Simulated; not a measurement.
**CH4AsNO: rigid scan of one bond angle from a Python script**

A script is to give a rigid scan of one bond angle; the system is CH4AsNO.

All numbers are computed with an electronic-structure code, driven from Python. Level of theory: PBE0/def2-SVP.

## 1. The system

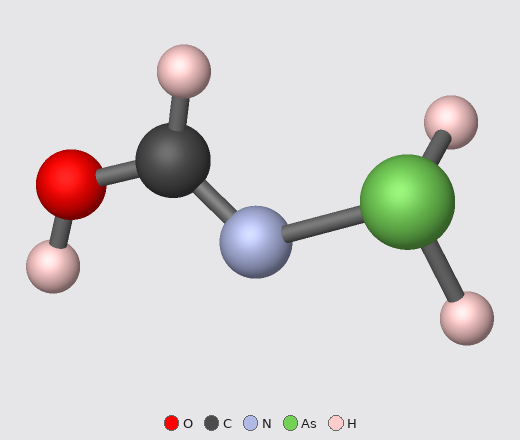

The structure that the script starts from, seen from a chosen angle (oxygen red, carbon dark grey, nitrogen light blue, arsenic green, hydrogen pink).

The script holds or builds the structure itself.

## 2. Script

bend_ch4asno.py

```python
"""Energy of CH4AsNO against one bond angle."""

import warnings

import dft
from ase import Atoms

warnings.simplefilter("ignore", dft.DeckWarning)

atoms = Atoms(["O", "C", "N", "As", "H", "H", "H", "H"], positions=[
    (-1.1812, 1.7963, -0.1468),
    (-0.1608, 0.9922, 0.1008),
    (-0.3774, -0.2786, 0.1945),
    (1.1796, -1.45, 0.5606),
    (-2.1666, 1.4692, -0.286),
    (0.8342, 1.4308, 0.2123),
    (1.6814, -1.3184, -0.8896),
    (0.283, -2.6985, 0.1984),
])

# start the scan from a relaxed geometry
first = (
    dft.Crystal.molecule_from_ase(atoms).calculation()
    .basis(gaussian="def2-SVP")
    .functional("pbe0")
    .accuracy("medium")
    .scf(lower_state_search="light")
    .relax(force_tolerance=0.02, max_steps=80)  # relax until the tolerances are met
)
atoms.positions = first.run().report["positions_ang"]

rows = []
for angle in [90, 100, 110, 120, 135, 150, 165, 179]:
    bent = atoms.copy()
    bent.set_angle(3, 2, 1, angle, indices=[0, 1, 4, 5])
    calc = (
        dft.Crystal.molecule_from_ase(bent).calculation()
        .basis(gaussian="def2-SVP")  # atom-centred Gaussian functions
        .functional("pbe0")
        .accuracy("medium")
        .scf(lower_state_search="light")
    )
    rows.append((angle, calc.run().report["free_energy_ev"]))
floor = min(e for _, e in rows)
for angle, e in rows:
    print(f"angle As3-N2-C1 = {angle:3d} deg   {1000 * (e - floor):9.1f} meV")
```

## 3. The calls as engine input

The package turns the script's settings into the engine's input (first run):

```yaml
crystal:
  periodic: [false, false, false]
  atoms:
    - { symbol: O, position_ang: [-1.1812, 1.7963, -0.1468] }
    - { symbol: C, position_ang: [-0.1608, 0.9922, 0.1008] }
    - { symbol: "N", position_ang: [-0.3774, -0.2786, 0.1945] }
    - { symbol: As, position_ang: [1.1796, -1.45, 0.5606] }
    - { symbol: H, position_ang: [-2.1666, 1.4692, -0.286] }
    - { symbol: H, position_ang: [0.8342, 1.4308, 0.2123] }
    - { symbol: H, position_ang: [1.6814, -1.3184, -0.8896] }
    - { symbol: H, position_ang: [0.283, -2.6985, 0.1984] }
accuracy: medium
basis:
  gaussian:
    orbitals: def2-SVP
hamiltonian:
  xc: pbe0
scf:
  lower_state_search: light
relax:
  f_tol: 0.02
  max_steps: 80
```

## 4. Launch

The run is started by

```bash
$ python bend_ch4asno.py
```

The log of the run:

```text
angle As3-N2-C1 =  90 deg       880.3 meV
angle As3-N2-C1 = 100 deg       255.9 meV
angle As3-N2-C1 = 110 deg        20.9 meV
angle As3-N2-C1 = 120 deg         0.0 meV
angle As3-N2-C1 = 135 deg       179.0 meV
angle As3-N2-C1 = 150 deg       459.6 meV
angle As3-N2-C1 = 165 deg       715.5 meV
angle As3-N2-C1 = 179 deg       845.0 meV
```

It took 93 s on 1 thread of Arm Neoverse V2, shared host; peak memory 0.27 GiB.

A comment line of the script is reworded here; the code is as run.

## 5. The relaxation of run 0, step by step

The steps of the relaxation:

| step | E - E(step 1) (eV) | largest force component (eV/Å) |
| --- | --- | --- |
| 1 | 0.0000 | 3.7711 |
| 2 | -0.4999 | 1.7698 |
| 3 | -0.5686 | 1.0188 |
| 4 | -0.6178 | 0.5730 |
| 5 | -0.6387 | 0.2037 |
| 6 | -0.6405 | 0.0581 |
| 7 | -0.6417 | 0.1773 |
| 8 | -0.6444 | 0.1244 |
| 9 | -0.6594 | 0.3845 |
| 10 | -0.6314 | 1.0579 |
| 11 | -0.6592 | 0.5714 |
| 12 | -0.6651 | 0.0481 |
| 13 | -0.6712 | 0.0756 |
| 14 | -0.6654 | 0.5734 |
| 15 | -0.6739 | 0.0258 |
| 16 | -0.6744 | 0.1184 |
| 17 | -0.6746 | 0.0815 |
| 18 | -0.6745 | 0.1509 |
| 19 | -0.6750 | 0.0144 |

Step 1 is the start. Steps 10, 11, 14, 18 were tried and not accepted.

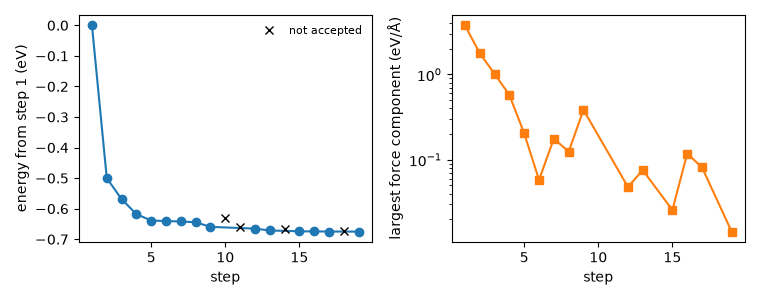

Energy and largest force along the relaxation.

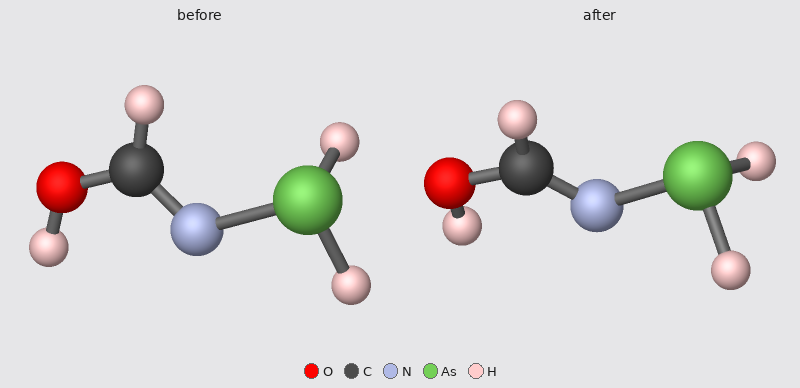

The structure before (left) and after (right) the relaxation, drawn at the same scale.

Before: Bond lengths: O1–C2 1.323 Å, C2–N3 1.293 Å, N3–As4 1.983 Å, O1–H5 1.048 Å, C2–H6 1.093 Å, As4–H7 1.540 Å, As4–H8 1.579 Å. Angles: O1–C2–N3 118.8°, O1–C2–H6 118.5°, N3–C2–H6 122.7°, C2–O1–H5 124.1°, C2–N3–As4 117.6°, N3–As4–H7 91.8°, N3–As4–H8 88.8°, H7–As4–H8 92.1°.

After: Bond lengths: O1–C2 1.331 Å, C2–N3 1.265 Å, N3–As4 1.873 Å, O1–H5 0.972 Å, C2–H6 1.106 Å, As4–H7 1.528 Å, As4–H8 1.527 Å. Angles: O1–C2–N3 122.3°, O1–C2–H6 110.4°, N3–C2–H6 127.3°, C2–O1–H5 106.1°, C2–N3–As4 116.1°, N3–As4–H7 95.2°, N3–As4–H8 95.1°, H7–As4–H8 91.1°.

Run 0 is this relaxation; the runs after it count from 1.

## 6. The runs side by side

From the records of these 8 runs:

| run | energy from run 4 (eV) | SCF cycles | CPU time (s) |
| --- | --- | --- | --- |
| 1 | 0.8803 | 17 | 2.5 |
| 2 | 0.2559 | 17 | 2.5 |
| 3 | 0.0209 | 17 | 2.5 |
| 4 | 0.0000 | 17 | 2.5 |
| 5 | 0.1790 | 17 | 2.5 |
| 6 | 0.4596 | 17 | 2.5 |
| 7 | 0.7155 | 17 | 2.4 |
| 8 | 0.8450 | 17 | 2.4 |

## 7. What came out

```
                    quantity                    value
               runs compared                        8
angle As3-N2-C1 (as printed)  179 deg       845.0 meV
```

**Reading.** All 8 runs converged. Run 0: After 14 moves the largest shift is 0.639 Å, of atom 7 (H). The scan is rigid, and the energies are electronic, in a modest basis. The zero is the lowest point of the grid, which needn't be the minimum.
